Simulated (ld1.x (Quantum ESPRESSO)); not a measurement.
# Pseudopotential generation, with input and output: Ce

Cerium (Ce, Z = 58), core [Kr] 4d10, reference valence 4f1 5s2 5p6 5d1 6s0 6p0 (an ion of charge +2), valence charge 12. Level asked for: ultrasoft potential, PBEsol, scalar-relativistic, made with ld1.x (Quantum ESPRESSO) 7.5.

### Input file
```
 &input
   title='Ce', zed=58., rel=1, dft='PBESOL', iswitch=3,
   config='[Xe] 4f1 5d1 6s0 6p0',
   nld=4, rlderiv=4.25, eminld=-6.0, emaxld=5.0, deld=0.02
 /
 &inputp
   pseudotype=3, tm=.true., lloc=-1, rcloc=1.00,
   nlcc=.false.,
   which_augfun='PSQ', rmatch_augfun_nc=.true.,
   file_pseudopw='Ce.UPF', file_wfcaegen='ae.wfc', file_wfcncgen='nc.wfc', file_beta='beta', file_chi='chi', file_wfcusgen='us.wfc'
 /
8
5S  1  0   2.00   0.00  1.90  2.15  0.0
6S  2  0   0.00   0.00  1.90  2.15  0.0
5P  2  1   6.00   0.00  2.90  3.55  0.0
6P  3  1   0.00   0.00  2.90  3.55  0.0
5D  3  2   1.00   0.00  3.65  3.90  0.0
5D  3  2   0.00  -0.40  3.65  3.90  0.0
4F  4  3   1.00   0.00  0.70  0.90  0.0
4F  4  3   0.00  -0.70  0.70  0.90  0.0
 &test
   configts(1)='4f1 5s2 5p6 5d1 6s0 6p0'
 /
```

Hardware: 1 CPU thread, shared host.

Run as:
```bash
ld1.x < Ce.in > Ce.out
```

### Output
```
     Program LD1 v.7.5
     --------------------------- All-electron run ----------------------------

     Ce
     scalar relativistic calculation

     atomic number is 58.00
     dft =PBESOL   lsd =0 sic =0 latt =0  beta=0.20 tr2=1.0E-14
     Exchange-correlation= PBESOL
                           (   1   4  10   8   0   0   0)
     mesh =1255 r(mesh) = 100.94310 a.u. xmin = -7.00 dx = 0.01250
     1 Ry =  13.60569312 eV, c = 137.03599908

     n l     nl                  e(Ry)          e(Ha)          e(eV)
     1 0     1S 1( 2.00)     -2959.4843     -1479.7421    -40265.8348
     2 0     2S 1( 2.00)      -474.6746      -237.3373     -6458.2776
     2 1     2P 1( 6.00)      -425.2715      -212.6358     -5786.1138
     3 0     3S 1( 2.00)      -102.9407       -51.4704     -1400.5797
     3 1     3P 1( 6.00)       -87.2311       -43.6156     -1186.8398
     4 0     4S 1( 2.00)       -21.5691       -10.7846      -293.4626
     4 1     4P 1( 6.00)       -16.4399        -8.2200      -223.6764
     3 2     3D 1(10.00)       -64.9041       -32.4520      -883.0650
     5 0     5S 1( 2.00)        -3.9250        -1.9625       -53.4024
     5 1     5P 1( 6.00)        -2.6416        -1.3208       -35.9412
     4 2     4D 1(10.00)        -9.0591        -4.5295      -123.2550
     4 3     4F 1( 1.00)        -1.3391        -0.6696       -18.2196
     5 2     5D 1( 1.00)        -1.0891        -0.5445       -14.8174
     6 0     6S 1( 0.00)        -1.0014        -0.5007       -13.6244
     6 1     6P 1( 0.00)        -0.7286        -0.3643        -9.9135

     final scf error:  5.8E-15 reached in  34 iterations

     Etot =  -17712.939444 Ry,   -8856.469722 Ha, -240996.818376 eV

     Ekin =   18773.604541 Ry,    9386.802270 Ha,  255427.902194 eV
     Encl =  -42861.376131 Ry,  -21430.688066 Ha, -583158.730471 eV
     Eh   =    6785.886754 Ry,    3392.943377 Ha,   92326.692745 eV
     Exc  =    -411.054607 Ry,    -205.527304 Ha,   -5592.682844 eV

     normalization and overlap integrals

     s(1S/1S) =  1.000000  <r> =   0.0246  <r2> =    0.0008  r(max) =   0.0158
     s(2S/2S) =  1.000000  <r> =   0.1052  <r2> =    0.0131  r(max) =   0.0887
     s(2P/2P) =  1.000000  <r> =   0.0924  <r2> =    0.0104  r(max) =   0.0717
     s(3S/3S) =  1.000000  <r> =   0.2788  <r2> =    0.0888  r(max) =   0.2534
     s(3P/3P) =  1.000000  <r> =   0.2768  <r2> =    0.0888  r(max) =   0.2502
     s(4S/4S) =  1.000000  <r> =   0.6374  <r2> =    0.4584  r(max) =   0.5928
     s(4P/4P) =  1.000000  <r> =   0.6750  <r2> =    0.5179  r(max) =   0.6154
     s(3D/3D) =  1.000000  <r> =   0.2537  <r2> =    0.0758  r(max) =   0.2049
     s(5S/5S) =  1.000000  <r> =   1.5139  <r2> =    2.5722  r(max) =   1.3697
     s(5P/5P) =  1.000000  <r> =   1.7449  <r2> =    3.4392  r(max) =   1.5520
     s(4D/4D) =  1.000000  <r> =   0.7444  <r2> =    0.6426  r(max) =   0.6551
     s(4F/4F) =  1.000000  <r> =   1.0859  <r2> =    1.5389  r(max) =   0.7061
     s(5D/5D) =  1.000000  <r> =   2.5283  <r2> =    7.3847  r(max) =   2.0950
     s(6S/6S) =  1.000000  <r> =   3.6844  <r2> =   15.1527  r(max) =   3.3688
     s(6P/6P) =  1.000000  <r> =   4.4520  <r2> =   22.1256  r(max) =   4.0636

     ------------------------ End of All-electron run ------------------------

     --------------------- Generating US pseudopotential ---------------------

      Generating local potential from pseudized AE potential:
      Matching radius rcloc =   1.0000

      Local pseudo, rcloc= 0.990 Estimated cut-off energy=    24.87 Ry
      Wfc-us  5S rcutus= 2.148  Estimated cut-off energy=    11.60 Ry
      Wfc-us  6S rcutus= 2.148  Estimated cut-off energy=    22.55 Ry
      Wfc-us  5P rcutus= 3.542  Estimated cut-off energy=     7.20 Ry
      Wfc-us  6P rcutus= 3.542  Estimated cut-off energy=     5.68 Ry
      Wfc-us  5D rcutus= 3.914  Estimated cut-off energy=     7.86 Ry
      Wfc-us  5D rcutus= 3.914  Estimated cut-off energy=    13.93 Ry
      Wfc-us  4F rcutus= 0.895  Estimated cut-off energy=   192.20 Ry
      Wfc-us  4F rcutus= 0.895  Estimated cut-off energy=   194.16 Ry

      Problem with multipole  5  2:  6  2 l3=  4     -0.0000295
      Problem with multipole  6  2:  6  2 l3=  4      0.0000234

     Q pseudized with Bessel functions
     Expected ecutrho=    1191.1353 due to l1=  3   l2=  3

 %%%%%%%%%%%%%%%%%%%%%%%%%%%%%%%%%%%%%%%%%%%%%%%%%%%%%%%%%%%%%%%%%%%%%%%%%%%%%%
     Error in routine chargeps (1):
     negative rho
 %%%%%%%%%%%%%%%%%%%%%%%%%%%%%%%%%%%%%%%%%%%%%%%%%%%%%%%%%%%%%%%%%%%%%%%%%%%%%%

     stopping ...
```

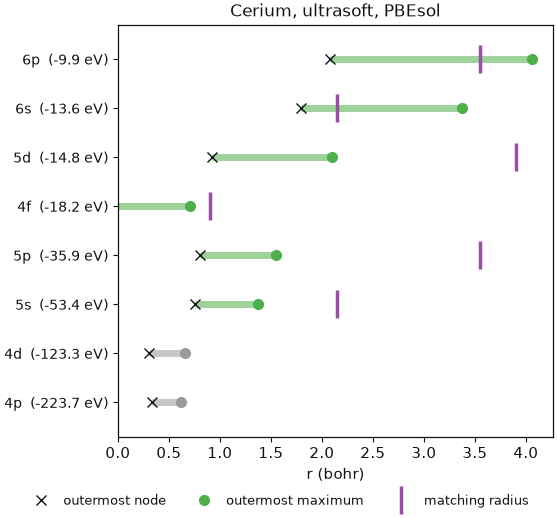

**Figure 1.** Outer shells of the all-electron reference atom: each bar runs from the outermost node (or the nucleus) to the outermost maximum of u(r); the tick is the radius chosen for the pseudo-wave. Shells without a tick have no pseudo-wave of their own. Levels, nodes and maxima are from ld1.x, scalar-relativistic.

- Radii against the shells: 5s: 2.15 bohr, outside the maximum; 5p: 3.55 bohr, outside the maximum; 4f: 0.90 bohr, outside the maximum; 5d: 3.90 bohr, outside the maximum; 6s: 2.15 bohr, between node and maximum; 6p: 3.55 bohr, between node and maximum.

### What the run reported

- outcome: ended with an error

### Diagnosis

The generator stopped with the message “chargeps: negative rho”. In words: the spherical valence density built from the smooth waves and the augmentation charge turned negative at some radius.

Time and hardware: the run behind this lasted 0.21 s of wall time on one thread (processor not recorded).
